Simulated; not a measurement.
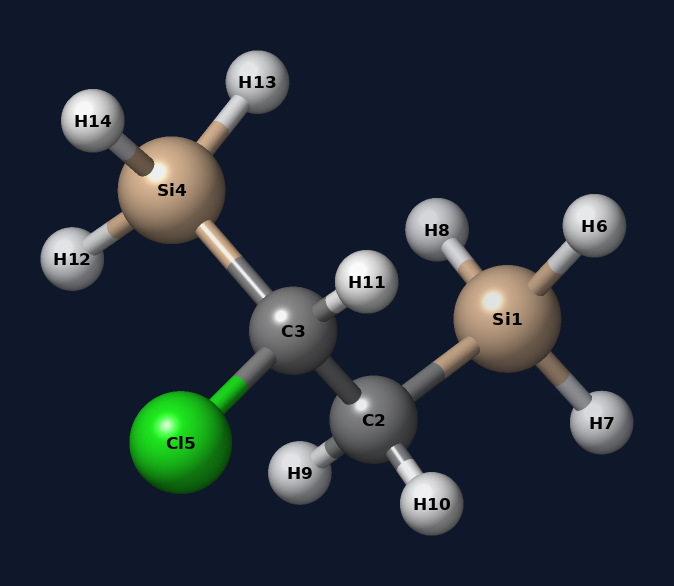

Computed geometry: PBE0-D4/def2-TZVP optimisation. No frequency run is at hand to confirm it as a minimum.

Which atoms are bonded, and how long are the bonds?

```
   bond  length (Å)   order
 Si1–C2       1.889  single
 Si1–H6       1.488  single
 Si1–H7       1.486  single
 Si1–H8       1.486  single
  C2–C3       1.514  single
  C2–H9       1.095  single
 C2–H10       1.096  single
 C3–Si4       1.893  single
 C3–Cl5       1.811  single
 C3–H11       1.093  single
Si4–H12       1.484  single
Si4–H13       1.489  single
Si4–H14       1.482  single
```

Time and hardware: the PBE0-D4/def2-TZVP relaxation behind this took 20 s (wall time) on one NVIDIA H100 GPU, with 2 threads of AMD EPYC 7R13. Shared host and GPU; development build.
